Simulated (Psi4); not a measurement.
**C3HN+ (SMILES [CH+]=[C]C#N): UHF/3-21G**

Aim: the vertical electron affinity of C3HN+ at UHF/3-21G, from 2 runs. The job is set up through a QCSchema input.

Program for the calculation: Psi4 1.11.

6 further runs of the same task are left out: 6 that didn't finish.

## Step 1: The structure to begin with

C3HN+ has 5 atoms, charge +1, and is taken as a doublet. SMILES: `[CH+]=[C]C#N`. The coordinates come from a GFN2-xTB relaxation.

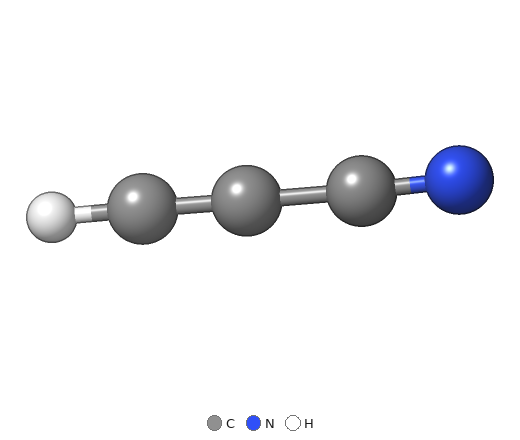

The structure, seen from a chosen angle (carbon grey, nitrogen blue, hydrogen white).

## Step 2: Energy and forces at UHF/3-21G

c3hn.json

```json
{
 "schema_name": "qcschema_input",
 "schema_version": 1,
 "molecule": {
  "schema_name": "qcschema_molecule",
  "schema_version": 2,
  "symbols": ["C", "C", "C", "N", "H"],
  "geometry": [-0.88628155, 2.16596629, -0.69968999, -0.05916732, 0.1117773, -0.02388614, 0.86863151, -2.15729245, 0.70980003, 1.71135488, -4.07755655, 1.28287837, -1.63451861, 3.9571054, -1.26908337],
  "molecular_charge": 1,
  "molecular_multiplicity": 2,
  "fix_symmetry": "c1",
  "fix_com": true,
  "fix_orientation": true
 },
 "driver": "gradient",
 "model": {
  "method": "scf",
  "basis": "3-21G"
 },
 "keywords": {
  "reference": "uhf",
  "puream": true,
  "e_convergence": 1e-09,
  "d_convergence": 1e-08,
  "scf_type": "pk",
  "maxiter": 200,
  "scf_properties": ["MULLIKEN_CHARGES", "LOWDIN_CHARGES", "MAYER_INDICES"]
 }
}
```

The run is started by

```sh
$ psi4 --qcschema c3hn.json -n 1 --memory 1600MB
```

stdout (excerpt; [...] marks lines left out):

```text
[...]
  Running in c1 symmetry.
[...]
  Nuclear repulsion =   77.149708885889410
[...]
  Multiplicity = 2
[...]
  Nalpha       = 13
  Nbeta        = 12
[...]
    Number of basis functions: 38
[...]
   @UHF iter   1:  -167.14861718409821   -6.90059e-01   8.38416e-03 ADIIS/DIIS
[...]
   @UHF iter  28:  -167.22911851164838   -2.75691e-12   6.51956e-09 DIIS
[...]
   @S^2 Observed:                1.077343133E+00
[...]
    Orbital Energies [Eh]
    ---------------------
    Alpha Occupied:
       1A    -15.837822     2A    -11.598013     3A    -11.596351
       4A    -11.520282     5A     -1.579045     6A     -1.440939
       7A     -1.200036     8A     -1.047771     9A     -0.860779
      10A     -0.856677    11A     -0.843436    12A     -0.763621
      13A     -0.739035
    Alpha Virtual:
      14A     -0.208027    15A     -0.180767    16A      0.017125
      17A      0.069457    18A      0.082102    19A      0.128598
      20A      0.351735    21A      0.452822    22A      0.598121
      23A      0.622798    24A      0.709551    25A      0.724563
[...]
  @UHF Final Energy:  -167.22911851164838
   => Energetics <=
    Nuclear Repulsion Energy =             77.1497088858894102
    One-Electron Energy =                -370.0935073934684851
    Two-Electron Energy =                 125.7146799959306804
    Total Energy =                       -167.2291185116483803
  UHF NO Occupations:
  HONO-2 :   11  A 1.9309633
  HONO-1 :   12  A 1.9190567
[...]
 Multipole Moments:
 ------------------------------------------------------------------------------------
     Multipole            Electronic (a.u.)      Nuclear  (a.u.)        Total (a.u.)
 ------------------------------------------------------------------------------------
 L = 1.  Multiply by 2.5417464519 to convert [e a0] to [Debye]
 Dipole X            :        -10.3995946            9.8840614           -0.5155332
 Dipole Y            :         25.0899276          -23.8630836            1.2268440
 Dipole Z            :         -8.0140786            7.6284086           -0.3856700
 Magnitude           :                                                    1.3855187
[...]
  Mulliken Charges: (a.u.)
   Center  Symbol    Alpha    Beta     Spin     Total
       1     C     2.94605  2.88343  0.06262  0.17052
       2     C     3.30423  2.48953  0.81470  0.20624
       3     C     2.34979  3.25375 -0.90396  0.39647
       4     N     4.16664  3.13375  1.03289 -0.30039
       5     H     0.23330  0.23954 -0.00624  0.52716
   Total alpha = 13.00000, Total beta = 12.00000, Total charge =  1.00000
  Lowdin Charges: (a.u.)
   Center  Symbol    Alpha    Beta     Spin     Total
       1     C     2.92688  2.77512  0.15177  0.29800
[...]
  -Total Gradient:
     Atom            X                  Y                   Z
    ------   -----------------  -----------------  -----------------
       1        0.008619661075    -0.018374951285     0.005122206051
       2       -0.018578480617     0.047958477604    -0.016370422151
       3        0.037025543174    -0.093676667950     0.031317664603
       4       -0.025029579495     0.060791510133    -0.019506871089
       5       -0.002037144137     0.003301631498    -0.000562577413
[...]
```

The result, in JSON:

```text
{
 "driver": "gradient",
 "model": {
  "method": "scf",
  "basis": "3-21G"
 },
 "success": true,
 "return_result": [0.008619661074762475, -0.01837495128543709, 0.005122206050901051, -0.018578480617214232, 0.047958477603632144, -0.016370422151441466, 0.037025543174332876, -0.09367666794961882, 0.03131766460306981, -0.025029579494749987, 0.06079151013329631, -0.01950687108945648, -0.0020371441368105814, 0.003301631498391022, -0.000562577413048021],
 "properties": {
  "calcinfo_nbasis": 38,
  "calcinfo_nmo": 38,
  "calcinfo_nalpha": 13,
  "calcinfo_nbeta": 12,
  "calcinfo_natom": 5,
  "nuclear_repulsion_energy": 77.14970888588941,
  "return_energy": -167.22911851164838,
  "return_gradient": [0.008619661074762475, -0.01837495128543709, 0.005122206050901051, -0.018578480617214232, 0.047958477603632144, -0.016370422151441466, 0.037025543174332876, -0.09367666794961882, 0.03131766460306981, -0.025029579494749987, 0.06079151013329631, -0.01950687108945648, -0.0020371441368105814, 0.003301631498391022, -0.000562577413048021],
  "scf_one_electron_energy": -370.0935073934685,
  "scf_two_electron_energy": 125.71467999593068,
  "scf_dipole_moment": [-0.5155332370198771, 1.2268439594250324, -0.38566999668181534],
  "scf_total_energy": -167.22911851164838,
  "scf_total_gradient": [0.008619661074762475, -0.01837495128543709, 0.005122206050901051, -0.018578480617214232, 0.047958477603632144, -0.016370422151441466, 0.037025543174332876, -0.09367666794961882, 0.03131766460306981, -0.025029579494749987, 0.06079151013329631, -0.01950687108945648, -0.0020371441368105814, 0.003301631498391022, -0.000562577413048021],
  "scf_iterations": 28
 }
}
```

Run time: 4.8 s. Hardware: 1 thread of Intel Xeon at 2.50GHz (Skylake/Cascade Lake), shared host; peak memory 0.18 GiB.

## Step 3: Singlet neutral C3HN at the same level

input.json

```json
{
 "schema_name": "qcschema_input",
 "schema_version": 1,
 "molecule": {
  "schema_name": "qcschema_molecule",
  "schema_version": 2,
  "symbols": ["C", "C", "C", "N", "H"],
  "geometry": [-0.88628155, 2.16596629, -0.69968999, -0.05916732, 0.1117773, -0.02388614, 0.86863151, -2.15729245, 0.70980003, 1.71135488, -4.07755655, 1.28287837, -1.63451861, 3.9571054, -1.26908337],
  "molecular_charge": 0,
  "molecular_multiplicity": 1,
  "fix_symmetry": "c1",
  "fix_com": true,
  "fix_orientation": true
 },
 "driver": "gradient",
 "model": {
  "method": "scf",
  "basis": "3-21G"
 },
 "keywords": {
  "puream": true,
  "e_convergence": 1e-09,
  "d_convergence": 1e-08,
  "scf_type": "pk"
 }
}
```

The run is started by

```sh
$ psi4 --qcschema input.json -n 1 --memory 1600MB
```

stdout (excerpt; [...] marks lines left out):

```text
[...]
  Running in c1 symmetry.
[...]
  Nuclear repulsion =   77.149708885889410
[...]
  Multiplicity = 1
[...]
  Nalpha       = 13
  Nbeta        = 13
[...]
    Number of basis functions: 38
[...]
   @RHF iter   1:  -167.55375033012788   -1.09519e+00   8.18105e-03 ADIIS/DIIS
[...]
   @RHF iter  13:  -167.60975243640544   -9.09495e-13   2.75489e-09 DIIS
[...]
    Orbital Energies [Eh]
    ---------------------
    Doubly Occupied:
       1A    -15.539727     2A    -11.258095     3A    -11.253359
       4A    -11.251686     5A     -1.273502     6A     -1.090690
       7A     -0.909174     8A     -0.750783     9A     -0.578381
      10A     -0.553076    11A     -0.553064    12A     -0.419775
      13A     -0.419769
[...]
  @RHF Final Energy:  -167.60975243640544
   => Energetics <=
    Nuclear Repulsion Energy =             77.1497088858894102
    One-Electron Energy =                -377.8167593197785550
    Two-Electron Energy =                 133.0572979974836869
    Total Energy =                       -167.6097524364054436
[...]
 Multipole Moments:
 ------------------------------------------------------------------------------------
     Multipole            Electronic (a.u.)      Nuclear  (a.u.)        Total (a.u.)
 ------------------------------------------------------------------------------------
 L = 1.  Multiply by 2.5417464519 to convert [e a0] to [Debye]
 Dipole X            :        -10.4639179            9.8840614           -0.5798565
 Dipole Y            :         25.2381400          -23.8630836            1.3750564
 Dipole Z            :         -8.0593264            7.6284086           -0.4309178
 Magnitude           :                                                    1.5532880
[...]
  -Total Gradient:
     Atom            X                  Y                   Z
    ------   -----------------  -----------------  -----------------
       1       -0.023496396478     0.061435450324    -0.021135885477
       2        0.036186401889    -0.086398468666     0.027263305090
       3       -0.017954272260     0.033421791525    -0.007283105014
       4        0.011119597834    -0.020964935802     0.004669622767
       5       -0.005855330985     0.012506162619    -0.003513937365
[...]
```

The result, in JSON:

```text
{
 "driver": "gradient",
 "model": {
  "method": "scf",
  "basis": "3-21G"
 },
 "success": true,
 "return_result": [-0.02349639647772689, 0.06143545032444209, -0.021135885477308103, 0.03618640188927463, -0.08639846866584444, 0.027263305090140022, -0.01795427226021895, 0.03342179152480074, -0.007283105014365299, 0.01111959783401073, -0.020964935802379348, 0.0046696227670054435, -0.005855330985088669, 0.012506162619396743, -0.003513937365485359],
 "properties": {
  "calcinfo_nbasis": 38,
  "calcinfo_nmo": 38,
  "calcinfo_nalpha": 13,
  "calcinfo_nbeta": 13,
  "calcinfo_natom": 5,
  "nuclear_repulsion_energy": 77.14970888588941,
  "return_energy": -167.60975243640544,
  "return_gradient": [-0.02349639647772689, 0.06143545032444209, -0.021135885477308103, 0.03618640188927463, -0.08639846866584444, 0.027263305090140022, -0.01795427226021895, 0.03342179152480074, -0.007283105014365299, 0.01111959783401073, -0.020964935802379348, 0.0046696227670054435, -0.005855330985088669, 0.012506162619396743, -0.003513937365485359],
  "scf_one_electron_energy": -377.81675931977855,
  "scf_two_electron_energy": 133.0572979974837,
  "scf_dipole_moment": [-0.5798564971118907, 1.3750563723557043, -0.43091777947388454],
  "scf_total_energy": -167.60975243640544,
  "scf_total_gradient": [-0.02349639647772689, 0.06143545032444209, -0.021135885477308103, 0.03618640188927463, -0.08639846866584444, 0.027263305090140022, -0.01795427226021895, 0.03342179152480074, -0.007283105014365299, 0.01111959783401073, -0.020964935802379348, 0.0046696227670054435, -0.005855330985088669, 0.012506162619396743, -0.003513937365485359],
  "scf_iterations": 13
 }
}
```

Wall time 5.4 s (1 thread of Intel Xeon at 2.50GHz (Skylake/Cascade Lake), shared host); peak memory 0.18 GiB.

## Step 4: What came out

Level: UHF/3-21G.

| quantity | value |
| --- | --- |
| doublet C3HN+: total energy | -167.22912 Eh |
| doublet C3HN+: HOMO energy (highest over α and β) | -19.17 eV |
| doublet C3HN+: LUMO energy (lowest over α and β) | -9.45 eV |
| doublet C3HN+: ⟨S²⟩ | 1.077 |
| doublet C3HN+: largest force on an atom | 5.424 eV/Å |
| singlet neutral C3HN: total energy | -167.60975 Eh |
| singlet neutral C3HN: dipole moment | 3.95 D |
| singlet neutral C3HN: HOMO energy | -11.42 eV |
| singlet neutral C3HN: LUMO energy | 2.70 eV |
| singlet neutral C3HN: HOMO–LUMO gap | 14.12 eV |
| singlet neutral C3HN: largest force on an atom | 5.017 eV/Å |
| vertical electron affinity (to the singlet neutral) | 10.358 eV |

In words: At fixed nuclei the extra electron is bound by 10.36 eV (999 kJ/mol). The largest force (doublet C3HN+) is 5.42 eV/Å: the shape isn't a stationary point for this species at this level. ⟨S²⟩ (doublet C3HN+) is 1.08 where a pure doublet has 0.75: the reference is spin-contaminated.
